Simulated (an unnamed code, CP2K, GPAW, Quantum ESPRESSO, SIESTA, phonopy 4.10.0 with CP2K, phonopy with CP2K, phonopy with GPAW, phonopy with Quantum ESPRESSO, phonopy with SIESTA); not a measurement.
# Rb3SeI (Pm-3m): zone-centre modes from displaced atoms, part 3 of 3

Is this structure of Rb3SeI (Pm-3m) stable at the zone centre, and do the programs agree?

Quantum ESPRESSO 7.5; DFT LDA, plane waves, GBRV ultrasoft pseudopotentials (first level; the others are named where they enter).

So far, highest optical zone-centre mode (no LO-TO term) (cm⁻¹): step 5 (from forces to phonons, Quantum ESPRESSO LDA (own cell)) 158; step 8 (from forces to phonons, SIESTA LDA DZP (own cell)) 175; step 11 (from forces to phonons, GPAW LDA dzp) 185.

The structure was built from a prototype and need not be the compound's stable phase.

### 14. Force constants by phonopy, CP2K GFN1-xTB

Level of this step: GFN1-xTB tight binding, periodic (phonopy 4.10.0 with CP2K).

phonons.py reads:

```python
import numpy as np
import phonopy

ph = phonopy.load('phonopy_disp.yaml', produce_fc=False, is_nac=False)
f = np.load('forces.npy')
ph.forces = f - f.mean(axis=1, keepdims=True)
ph.produce_force_constants()
ph.symmetrize_force_constants()
ph.run_qpoints([[0, 0, 0]])
print('THz', np.round(ph.qpoints.frequencies[0], 3))
ph.set_irreps([0, 0, 0], degeneracy_tolerance=0.05)
ph.show_irreps()
```

The run is started by

```sh
$ python phonons.py
```

Log:

```text
THz [-0.     0.     0.     0.327  0.327  0.327  1.949  1.949  1.949  2.751
  2.751  2.751  4.545  4.545  4.545]

-------------------------------
  Irreducible representations
-------------------------------
q-point: [0. 0. 0.]
Point group: m-3m
Point group at q-point: m-3m

Original rotation matrices:

     1         2         3         4         5         6
 --------  --------  --------  --------  --------  --------
  1  0  0  -1  0  0   0 -1  0   0  1  0  -1  0  0   1  0  0
  0  1  0   0 -1  0   1  0  0  -1  0  0   0 -1  0   0  1  0
  0  0  1   0  0 -1   0  0  1   0  0 -1   0  0  1   0  0 -1

     7         8         9        10        11        12
 --------  --------  --------  --------  --------  --------
[...]
13        14        15        16        17        18
 --------  --------  --------  --------  --------  --------
[...]
37        38        39        40        41        42
[...]
43        44        45        46        47        48
[...]
Transformation matrix:

 1.000  0.000  0.000
 0.000  1.000  0.000
[...]
C2        sgd       C3        S6        C4        S4
[...]
C3        S6        C2        sgd       C3        S6
[...]
C4        S4        C3        S6        C4        S4
[...]
C3        S6        C2        sgd       C3        S6
 --------  --------  --------  --------  --------  --------
[...]
C2        sgd       C3        S6        C4        S4
 --------  --------  --------  --------  --------  --------
[...]
0  0 -1   0  0  1   0  0 -1   0  0  1   0  0 -1   0  0  1
  0 -1  0   0  1  0  -1  0  0   1  0  0   0  1  0   0 -1  0

Character table:

  1 (  -0.000): T1u
    ( 3,   0.0) ( 3, 180.0) ( 1,   0.0) ( 1, 180.0) ( 1, 180.0) ( 1,   0.0)
    ( 1,   0.0) ( 1, 180.0) ( 1, 180.0) ( 1,   0.0) ( 1, 180.0) ( 1,   0.0)
    ( 1, 180.0) ( 1,   0.0) ( 1, 180.0) ( 1,   0.0) ( 0,   0.0) ( 0,   0.0)
[...]
4 (   0.327): T1u
[...]
7 (   1.949): T2u
[...]
10 (   2.751): T1u
[...]
13 (   4.545): T1u
[...]
( 0,   0.0) ( 0,   0.0) ( 1, 180.0) ( 1,   0.0) ( 0,   0.0) ( 0,   0.0)
    ( 1, 180.0) ( 1,   0.0) ( 0,   0.0) ( 0,   0.0) ( 1,   0.0) ( 1, 180.0)
```

Worked out from the results:

| Property | Result |
| --- | --- |
| highest optical zone-centre mode (no LO-TO term) | 151.6 cm⁻¹ |
| lowest optical zone-centre mode | 10.91 cm⁻¹ |

No LO-TO term; unit eigenvectors of the mass-weighted matrix. Modes at Γ, with each element's share of the kinetic energy:

| mode | frequency (cm⁻¹) | symmetry | I % | Se % | Rb % |
| --- | --- | --- | --- | --- | --- |
| 1 | 0.0 | T1u | 27 | 17 | 55 |
| 2 | 0.0 | T1u | 27 | 17 | 55 |
| 3 | 0.0 | T1u | 27 | 17 | 55 |
| 4 | 10.9 | T1u | 72 | 6 | 21 |
| 5 | 10.9 | T1u | 72 | 6 | 21 |
| 6 | 10.9 | T1u | 72 | 6 | 21 |
| 7 | 65.0 | T2u | 0 | 0 | 100 |
| 8 | 65.0 | T2u | 0 | 0 | 100 |
| 9 | 65.0 | T2u | 0 | 0 | 100 |
| 10 | 91.8 | T1u | 0 | 6 | 94 |
| 11 | 91.8 | T1u | 0 | 6 | 94 |
| 12 | 91.8 | T1u | 0 | 6 | 94 |
| 13 | 151.6 | T1u | 0 | 71 | 29 |
| 14 | 151.6 | T1u | 0 | 70 | 29 |
| 15 | 151.6 | T1u | 0 | 71 | 29 |

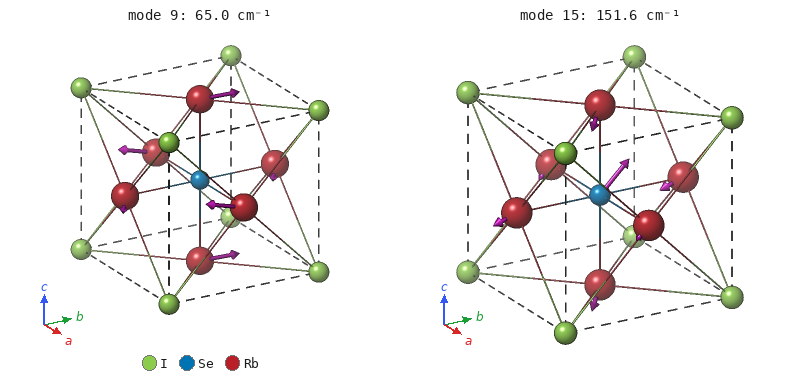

Displacement patterns of modes 9 and 15 at Γ; arrows are exaggerated. Some periodic images of atoms are drawn too.

The highest optical mode goes from 158 cm⁻¹ in the first level to 152 cm⁻¹ in the same cell, which was relaxed with LDA and not with GFN1-xTB. The imaginary modes of the first level are gone.

### 15. The two compared: Quantum ESPRESSO LDA GBRV ultrasoft 40 (own cell) and CP2K GFN1-xTB

Numbers from this step:

* root-mean-square difference: 58.05 cm⁻¹
* largest difference: 93.92 cm⁻¹

Optical modes, paired by symmetry label. Frequencies side by side, by row:

| q (reciprocal lattice) | mode | Quantum ESPRESSO LDA GBRV ultrasoft 40 (own cell) (cm⁻¹) | CP2K GFN1-xTB (cm⁻¹) |
| --- | --- | --- | --- |
| 0 0 0 | 1 | -38.37 | 10.91 |
| 0 0 0 | 2 | -38.37 | 10.91 |
| 0 0 0 | 3 | -38.37 | 10.91 |
| 0 0 0 | 4 | -28.92 | 65 |
| 0 0 0 | 5 | -28.92 | 65 |
| 0 0 0 | 6 | -28.92 | 65 |
| 0 0 0 | 10 | 44.99 | 91.76 |
| 0 0 0 | 11 | 44.99 | 91.76 |
| 0 0 0 | 12 | 44.99 | 91.76 |
| 0 0 0 | 13 | 158.1 | 151.6 |
| 0 0 0 | 14 | 158.1 | 151.6 |
| 0 0 0 | 15 | 158.1 | 151.6 |

The largest difference on the solved modes is 93.9 cm⁻¹, 59 % of the first level's highest frequency, on a mode that goes from 29i to 65 cm⁻¹.

### 16. All levels side by side

Results are set side by side.

Optical modes at the zone centre, no LO-TO term. Levels:

| level | volume (Å³/atom) | highest (cm⁻¹) | median (cm⁻¹) | lowest optical (cm⁻¹) | imaginary modes |
| --- | --- | --- | --- | --- | --- |
| Quantum ESPRESSO LDA GBRV ultrasoft 40 (own cell) | 49.8 | 158.1 | 8 | -38.4 | 6 |
| SIESTA LDA DZP (own cell) | 52.19 | 175.2 | 11.3 | -54.2 | 6 |
| GPAW LDA dzp | 49.8 | 184.7 | 1.5 | -54.2 | 6 |
| CP2K GFN1-xTB | 49.8 | 151.6 | 78.4 | 10.9 | 0 |

The highest mode spans 151.6 to 184.7 cm⁻¹ over the rows.

### 17. Outcome

| Quantity | Value |
| --- | --- |
| space group after relaxation | Pm-3m |
| highest and lowest optical mode, Quantum ESPRESSO LDA GBRV ultrasoft 40 (own cell) | 158 and -38 cm⁻¹ |
| highest and lowest optical mode, SIESTA LDA DZP (own cell) | 175 and -54 cm⁻¹ |
| highest and lowest optical mode, GPAW LDA dzp | 185 and -54 cm⁻¹ |
| highest and lowest optical mode, CP2K GFN1-xTB | 152 and 11 cm⁻¹ |
| highest optical zone-centre mode (no LO-TO term) (first level) | 158.1 cm⁻¹ |

In words: With Quantum ESPRESSO LDA the optical modes of Rb3SeI at the zone centre run from 38i to 158 cm⁻¹, so the structure is a saddle point at this level. Without the LO-TO term the highest polar mode is the transverse one. In the first level's cell, GPAW LDA dzp misses Quantum ESPRESSO LDA GBRV ultrasoft 40 by 12 %, and CP2K GFN1-xTB, the farthest, misses it by 37 % of its highest frequency (root mean square). Each in its own relaxed cell, SIESTA LDA DZP misses Quantum ESPRESSO LDA GBRV ultrasoft 40 by 10 % of its highest frequency (root mean square). Of the further levels SIESTA LDA DZP (own cell) and GPAW LDA dzp stand closest, 5.7 % apart by the same measure, nearer to each other than either is to the first. Imaginary modes count as negative numbers here; near zero a small change of the force constants moves a frequency far, so these shares overstate differences in soft modes and another measure could rank the levels otherwise. The forces of GPAW LDA dzp don't sum to zero, a ripple of the grid, which takes part in the differences above. Only Quantum ESPRESSO LDA GBRV ultrasoft 40 (own cell), SIESTA LDA DZP (own cell) and GPAW LDA dzp have imaginary modes at the zone centre. No LO-TO term was added to the displaced-cell results, so polar modes near Γ lack their splitting. Fitted and semiempirical models are trusted only near the systems that they were fitted to. These are harmonic frequencies at zero temperature: anharmonic shifts and linewidths and thermal expansion are left out. Spin-orbit coupling is left out, which can matter for the heavy elements here. The unnamed code's run uses PAW files made for PBE under another functional. The structure is a hypothetical one, built on a prototype.

Measured cost (Rb3SeI, 5 atoms, k-mesh 4×4×4), on shared hosts:

| program | run | level | cutoff | basis | supercell | hardware | wall time |
| --- | --- | --- | --- | --- | --- | --- | --- |
| unnamed code | SCF | LDA | 420 eV | – | – | 4 threads of Arm Neoverse V2 | 1.8 s |

[Host names and launcher messages were left out of these logs when they were recorded.]

[Logs are printed without paths, hosts, clocks, repeated set-up lines and the standing remarks that a program may print on its own settings, such as how far it seeks lower states.]

[Hosts, paths, dates, database ids (printed as entryN), source tags and the programs' standing remarks are cut or masked in the printed files.]
